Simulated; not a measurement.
# 2H-MoSe₂ bilayer, 3R (AB): electron bands

2H-MoSe₂ bilayer, 3R (AB); a = 3.282 Å in the plane. These bands were computed with PBE (a plane-wave cutoff of 420 eV and 18 × 18 × 1 k-points). Zero is the top of the valence band.

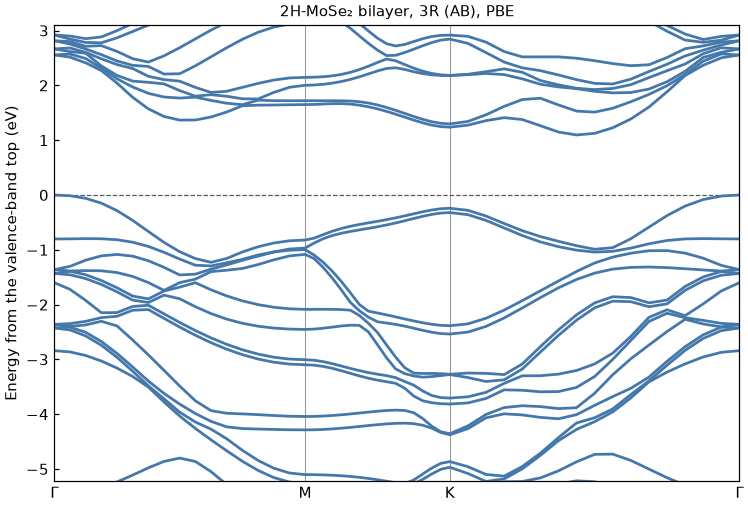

Along this path the valence-band top lies at Γ and the conduction-band bottom between K and Γ (about 44 % of the way from K). The gap between them is 1.09 eV and indirect; the smallest vertical gap is 1.48 eV, at K. Gaps from PBE tend to fall short of measured ones, often by a third or more. Spin–orbit coupling isn't included.

| point | highest filled (eV) | lowest empty (eV) | difference (eV) |
| --- | --- | --- | --- |
| Γ | 0.00 | 2.55 | 2.55 |
| M | −0.82 | 1.65 | 2.47 |
| K | −0.24 | 1.24 | 1.48 |

The run (SCF, bands and DOS, PBE-D3(BJ), MoSe2, 6 atoms, k-mesh 18×18×1, cutoff 420 eV) took 26 s on 4 threads of Intel Xeon Platinum 8259CL at 2.50GHz (Skylake/Cascade Lake), shared host.
